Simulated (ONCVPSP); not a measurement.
Co: pseudopotential generation

- system: cobalt (Co, Z = 27), core [Ne], reference valence 3s2 3p6 3d7 4s1.5 (an ion of charge +0.5), valence charge 17.
- method: ONCV potential, PBEsol, scalar-relativistic, made with ONCVPSP 4.0.1

## Key numbers

- outcome: generated
- cutoffs needed: 64 Ha and 72 Ha (the cutoffs at which the residual kinetic energy of the hardest occupied pseudo-wave falls to 1 and 0.1 mHa per electron)
- ghost test: no bound ghost flagged; no localised positive-energy state flagged (flags above 300 eV left out)
- largest excitation error: -55 meV (all-electron minus pseudo) for 3s2 3p6 3d5 4s0, out of 4 test configurations
- rms error of d²Exc/dni dnj: 3.07 mHa without and 1.23 mHa with the model core
- range over which the phases arctan(r R′/R) at the test radius agree within 0.05 rad (a looser test near the poles than one of phase shifts): s: over the whole range computed; p: over the whole range computed; d: up to about 2.0 Ha; f: not judged, local potential alone
- hardware: 1 CPU thread, shared host
- wall time: 3.7 s

## Notes

Warnings of the program, in the generation or the tests: wellstate: negative energy specified for n= 4 l= 1.

## The input
```
# ATOM AND REFERENCE CONFIGURATION
# atsym  z   nc   nv     iexc    psfile
  Co 27.00    3    4  -116133      upf
#
#   n    l    f
    1    0    2.00
    2    0    2.00
    2    1    6.00
    3    0    2.00
    3    1    6.00
    3    2    7.00
    4    0    1.50
#
# PSEUDOPOTENTIAL AND OPTIMIZATION
# lmax
    2
#
#   l,   rc,      ep,       ncon, nbas, qcut
    0    1.45    0.00    4    7    8.00
    1    1.15    0.00    3    7   12.30
    2    1.15    0.00    4    8   12.10
#
# LOCAL POTENTIAL
# lloc, lpopt,  rc(5),   dvloc0
    2    5    1.15    0.00
#
# VANDERBILT-KLEINMAN-BYLANDER PROJECTORs
# l, nproj, debl
    0    3    3.70
    1    3    0.50
    2    0    0.70
#
# MODEL CORE CHARGE
# icmod, fcfact, rcfact
    3    1.60    1.30
#
# LOG DERIVATIVE ANALYSIS
# epsh1, epsh2, depsh
   -5.00    5.00    0.04
#
# OUTPUT GRID
# rlmax, drl
    6.00    0.01
#
# TEST CONFIGURATIONS
# ncnf
    4
# nvcnf
#   n    l    f
    4
    3    0    2.00
    3    1    6.00
    3    2    7.00
    4    0    2.00
#
    4
    3    0    2.00
    3    1    6.00
    3    2    7.00
    4    0    1.00
#
    4
    3    0    2.00
    3    1    6.00
    3    2    7.00
    4    0    0.00
#
    4
    3    0    2.00
    3    1    6.00
    3    2    5.00
    4    0    0.00
#
```

Launched with:
```bash
oncvpsp.x < Co.dat > Co.out
```

## Output (extracts)
```
ONCVPSP  (Optimized Norm-Conservinng Vanderbilt PSeudopotential)
scalar-relativistic version 4.0.1

#   n    l    f        energy (Ha)
    1    0    2.00    -2.7891962E+02
    2    0    2.00    -3.3156173E+01
    2    1    6.00    -2.8429709E+01
    3    0    2.00    -3.9084735E+00
    3    1    6.00    -2.5627102E+00
    3    2    7.00    -4.5652543E-01
    4    0    1.50    -3.3105093E-01

Reference configufation results
  iterations    29
  all-electron total energy (Ha)   -1.39176922D+03

Begin loop to  construct optimized pseudo wave functions
and semi-local pseudopoentials for all angular momenta

   Wellstate for l =  0  n =  6
     eigenvalue =   3.3689
     asymptotic potential =   3.8689
     half-point radius =  3.0969

Calculating optimized projector #   1

 for l=   0

    Fraction of norm inside rc  0.974071
    Optimizing pswf for qcut=   7.99 a_B^-1,  ecut=  31.89 Ha
    Residual kinetic energy error=  3.13D-06 Ha

    Energy error per electron        Cutoff
         Ha          eV             Ha
         0.01000     0.27211       10.25
         0.00100     0.02721       13.52
         0.00010     0.00272       23.81
         0.00001     0.00027       29.23

Calculating optimized projector #   2

 for l=   0

    Fraction of norm inside rc  0.069131
    Optimizing pswf for qcut=   7.99 a_B^-1,  ecut=  31.89 Ha
    Residual kinetic energy error=  1.20D-05 Ha

    Energy error per electron        Cutoff
         Ha          eV             Ha
         0.01000     0.27211        7.78
         0.00100     0.02721       11.78
         0.00010     0.00272       25.66
         0.00001     0.00027       33.44

Calculating optimized projector #   3

 for l=   0

    Fraction of norm inside rc  0.086684
    Optimizing pswf for qcut=   7.99 a_B^-1,  ecut=  31.89 Ha
    Residual kinetic energy error=  1.27D-04 Ha

    Energy error per electron        Cutoff
         Ha          eV             Ha
         0.01000     0.27211        9.85
         0.00100     0.02721       24.96
         0.00010     0.00272       32.96
         0.00001     0.00027       58.48

WARNING wellstate: negative energy specified for n= 4 l=  1
WARNING scattering state with energy  0.25000000
WARNING will be used for the first projector

   Wellstate for l =  1  n =  4
     eigenvalue =   0.2500
     asymptotic potential =   0.7500
     half-point radius =  2.5031

   Wellstate for l =  1  n =  5
     eigenvalue =   0.7500
     asymptotic potential =   1.2500
     half-point radius =  4.4563

Calculating optimized projector #   1

 for l=   1

    Fraction of norm inside rc  0.850049
    Optimizing pswf for qcut=  12.31 a_B^-1,  ecut=  75.72 Ha
    Residual kinetic energy error=  4.27D-08 Ha

    Energy error per electron        Cutoff
         Ha          eV             Ha
         0.01000     0.27211       29.84
         0.00100     0.02721       38.40
         0.00010     0.00272       45.96
         0.00001     0.00027       52.01

Calculating optimized projector #   2

 for l=   1

    Fraction of norm inside rc  0.057298
    Optimizing pswf for qcut=  12.31 a_B^-1,  ecut=  75.72 Ha
    Residual kinetic energy error=  1.76D-08 Ha

    Energy error per electron        Cutoff
         Ha          eV             Ha
         0.01000     0.27211       23.34
         0.00100     0.02721       32.29
         0.00010     0.00272       40.36
         0.00001     0.00027       46.75

Calculating optimized projector #   3

 for l=   1

    Fraction of norm inside rc  0.029635
    Optimizing pswf for qcut=  12.31 a_B^-1,  ecut=  75.72 Ha
    Residual kinetic energy error=  1.26D-08 Ha

    Energy error per electron        Cutoff
         Ha          eV             Ha
         0.01000     0.27211       21.20
         0.00100     0.02721       30.49
         0.00010     0.00272       38.58
         0.00001     0.00027       45.41

Calculating optimized projector #   1

 for l=   2

    Fraction of norm inside rc  0.659661
    Optimizing pswf for qcut=  12.09 a_B^-1,  ecut=  73.06 Ha
    Residual kinetic energy error=  8.11D-05 Ha

    Energy error per electron        Cutoff
         Ha          eV             Ha
         0.01000     0.27211       54.31
         0.00100     0.02721       63.76
         0.00010     0.00272       72.02
         0.00001     0.00027      173.68

Construct Vanderbilt / Kleinmman-Bylander projectors

B matrix Hermiticity error, ll=   0
   1   2    3.7693E-04
   1   3    7.8231E-04
   2   3   -1.4943E-04

  Orthonormal projector coefficients  2.1144E+01  7.5909E+00 -3.3862E-01

B matrix Hermiticity error, ll=   1
   1   2    3.6200E-04
   1   3   -3.1222E-04
   2   3    1.7601E-05

  Orthonormal projector coefficients  1.3575E+01  5.8215E+00 -8.6878E-01

Model core correction analysis
  based on d2Exc/dn_idn_j

d2excae - all-electron derivatives

   -4.237244D-02   -3.942970D-02   -2.893065D-02   -2.195401D-03
   -3.942991D-02   -3.786405D-02   -2.857680D-02   -2.676502D-03
   -2.893107D-02   -2.857703D-02   -2.644085D-02   -8.038743D-03
   -2.195247D-03   -2.676145D-03   -8.035586D-03   -3.871836D-02

d2excps - pseudofunction derivatives with no core correction

   -5.258344D-02   -4.140508D-02   -3.104715D-02   -3.114283D-03
   -4.140616D-02   -3.966821D-02   -3.177730D-02   -2.798937D-03
   -3.104738D-02   -3.177751D-02   -2.840707D-02   -8.058271D-03
   -3.114937D-03   -2.798580D-03   -8.055117D-03   -3.878339D-02

rms 2nd derivative error    3.065565E-03

rmatch, rhocmatch    0.3896   53.7201

Teter function model core charge with specified parameters

d2excps - pseudofunction derivatives with core correction

   -4.434622D-02   -3.938329D-02   -3.034502D-02   -2.504769D-03
   -3.938338D-02   -3.851504D-02   -3.115860D-02   -2.659710D-03
   -3.034525D-02   -3.115878D-02   -2.800219D-02   -8.014096D-03
   -2.504620D-03   -2.659345D-03   -8.010938D-03   -3.873810D-02

rms 2nd derivative error    1.232038E-03

Pseudoatom total energy -145.025774

Diagnostic tests using Vanderbilt-Kleinman-Bylander pseudopotentials
  1 or more projectors used as specified by nproj input data

   l    rcore       rmatch      e in        delta e   norm test  slope test

   0   1.4527869   1.4968967  -3.9084735   0.0000026   1.0002225   1.0001987
   0   1.4527869   1.4968967  -0.3310509   0.0000035   1.0000320   1.0000254
   0   1.4527869   1.4968967   3.3689491   0.0000509   1.0003053   1.0003053

   1   1.1504842   1.1854154  -2.5627102  -0.0000127   1.0001744   1.0001943
   1   1.1504842   1.1854154   0.2500000   0.0000388   1.0003893   1.0003893
   1   1.1504842   1.1854154   0.7500000   0.0000564   1.0004056   1.0004056

   2   1.1504842   1.1854154  -0.4565254  -0.0000024   1.0000000   1.0000093

 Testing for bound ghosts
   n   l    E NL Schr. Eq   E Basis Diag.   E Cutoff

   1   0       -3.908471       -3.908444    125.44
   2   0       -0.331047       -0.259860    125.44

   2   1       -2.562723       -2.562611    229.14

 Testing for highly-localized positive-energy ghosts
       l    <radius>/rc     E Basis Diag.   E Cutoff

       0        0.909323       18.548003    125.44  WARNING - GHOST(+)

Test configuration 0

   n   l     f        eae           eps        diff
   1   0  2.0000 -278.91962058
   2   0  2.0000  -33.15617285
   2   1  6.0000  -28.42970883
   3   0  2.0000   -3.90847349   -3.90847085    2.64D-06
   3   1  6.0000   -2.56271023   -2.56272290   -1.27D-05
   3   2  7.0000   -0.45652543   -0.45652788   -2.45D-06
   4   0  1.5000   -0.33105093   -0.33104741    3.52D-06

    Total energies and differences
      AE_ref= -1.39176922D+03  AE_tst= -1.39176922D+03  dif=  0.00D+00
      PS_ref= -1.45025774D+02  PS_tst= -1.45025774D+02  dif=  1.42D-13
      PSP excitation error= -1.42D-13

Test configuration 1

   n   l     f        eae           eps        diff
   1   0  2.0000 -278.76397181
   2   0  2.0000  -33.00363803
   2   1  6.0000  -28.27691133
   3   0  2.0000   -3.75348965   -3.75350886   -1.92D-05
   3   1  6.0000   -2.40746673   -2.40752603   -5.93D-05
   3   2  7.0000   -0.30244096   -0.30239124    4.97D-05
   4   0  2.0000   -0.20173199   -0.20173993   -7.93D-06

    Total energies and differences
      AE_ref= -1.39176922D+03  AE_tst= -1.39190198D+03  dif= -1.33D-01
      PS_ref= -1.45025774D+02  PS_tst= -1.45158562D+02  dif= -1.33D-01
      PSP excitation error=  2.05D-05

Test configuration 2

   n   l     f        eae           eps        diff
   1   0  2.0000 -279.09026526
   2   0  2.0000  -33.32272460
   2   1  6.0000  -28.59660549
   3   0  2.0000   -4.07783580   -4.07787727   -4.15D-05
   3   1  6.0000   -2.73232393   -2.73231046    1.35D-05
   3   2  7.0000   -0.62431928   -0.62440235   -8.31D-05
   4   0  1.0000   -0.46887389   -0.46884970    2.42D-05

    Total energies and differences
      AE_ref= -1.39176922D+03  AE_tst= -1.39156955D+03  dif=  2.00D-01
      PS_ref= -1.45025774D+02  PS_tst= -1.44826096D+02  dif=  2.00D-01
      PSP excitation error= -1.49D-05

Test configuration 3

   n   l     f        eae           eps        diff
   1   0  2.0000 -279.46978424
   2   0  2.0000  -33.69111342
   2   1  6.0000  -28.96592460
   3   0  2.0000   -4.45274465   -4.45317706   -4.32D-04
   3   1  6.0000   -3.10755214   -3.10763377   -8.16D-05
   3   2  7.0000   -0.99352301   -0.99392970   -4.07D-04

    Total energies and differences
      AE_ref= -1.39176922D+03  AE_tst= -1.39095592D+03  dif=  8.13D-01
      PS_ref= -1.45025774D+02  PS_tst= -1.44212462D+02  dif=  8.13D-01
      PSP excitation error= -2.06D-05

Test configuration 4

   n   l     f        eae           eps        diff
   1   0  2.0000 -281.05829024
   2   0  2.0000  -35.33036959
   2   1  6.0000  -30.60094420
   3   0  2.0000   -5.96520615   -5.98026232   -1.51D-02
   3   1  6.0000   -4.60059764   -4.60747585   -6.88D-03
   3   2  5.0000   -2.42238376   -2.42154094    8.43D-04

    Total energies and differences
      AE_ref= -1.39176922D+03  AE_tst= -1.38760617D+03  dif=  4.16D+00
      PS_ref= -1.45025774D+02  PS_tst= -1.40860710D+02  dif=  4.17D+00
      PSP excitation error= -2.02D-03
```

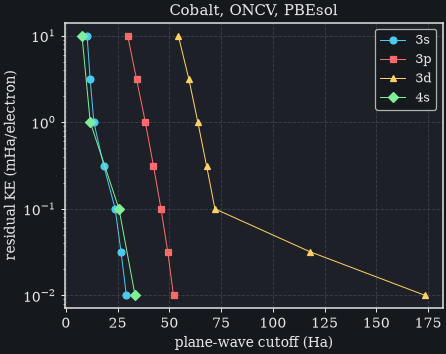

Residual kinetic energy of the pseudo-waves (the first of each channel, and further valence shells) beyond the plane-wave cutoff, as the generator prints it.

- Hardest wave at 1 mHa per electron: 3d, with rc = 1.15 bohr and qcut = 12.1 1/bohr. The optimisation minimises, but can't always remove, the kinetic energy above qcut²/2 = 73.2 Ha, and a larger rc would as a rule soften the wave at some cost in transferability.
- Cutoffs for 1 mHa per electron: 3d: 64 Ha; 3p: 38 Ha; 3s: 14 Ha; 4s: 12 Ha.
- Cutoffs for the occupied states: 64 Ha for 1 mHa and 72 Ha for 0.1 mHa per electron. The first is set by 3d.

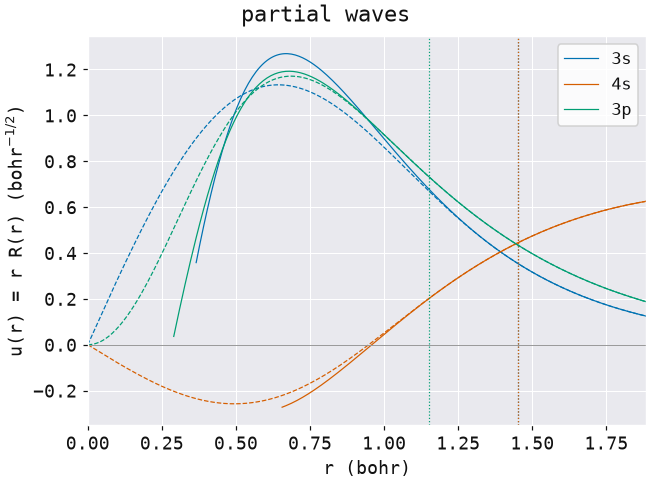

All-electron valence functions (solid) with their pseudo partners (dashed). Dotted lines mark the matching radii. The innermost oscillations of some all-electron curves aren't drawn. Pseudo-waves: 3s has no node; 4s has a node at about 0.9 bohr; 3p has no node. A node in 4s is expected, since a lower shell of the same l is also in the valence and the two must stay orthogonal.

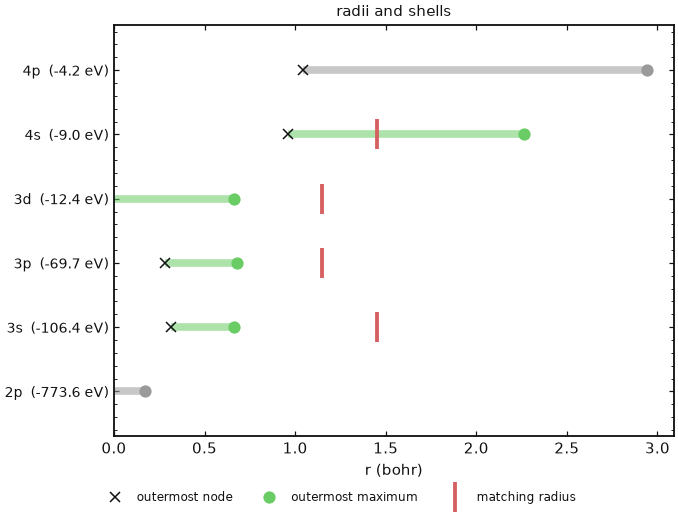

Outer shells of the all-electron reference atom: each bar runs from the outermost node (or the nucleus) to the outermost maximum of u(r); the tick is the radius chosen for the pseudo-wave. Shells without a tick have no pseudo-wave of their own. Levels, nodes and maxima are from ld1.x, scalar-relativistic.

- Radii against the shells: 3s: 1.45 bohr, outside the maximum; 3p: 1.15 bohr, outside the maximum; 3d: 1.15 bohr, outside the maximum; 4s: 1.45 bohr, between node and maximum.

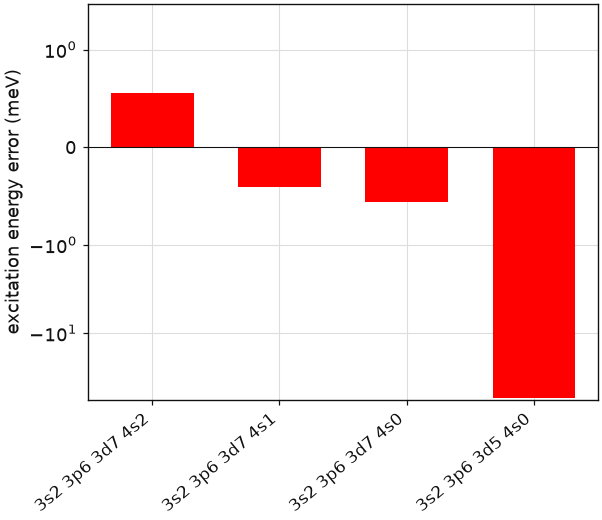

Errors, all-electron minus pseudo, of the energies of valence configurations relative to the unpolarised reference 3s2 3p6 3d7 4s1.5.

- Worst configuration: 3s2 3p6 3d5 4s0 (charge +4): the error is -55 meV on an all-electron energy of +113.28 eV relative to the reference, or 0.049 %.
- Configurations within 10 meV and within 50 meV: 3 and 3 of 4.
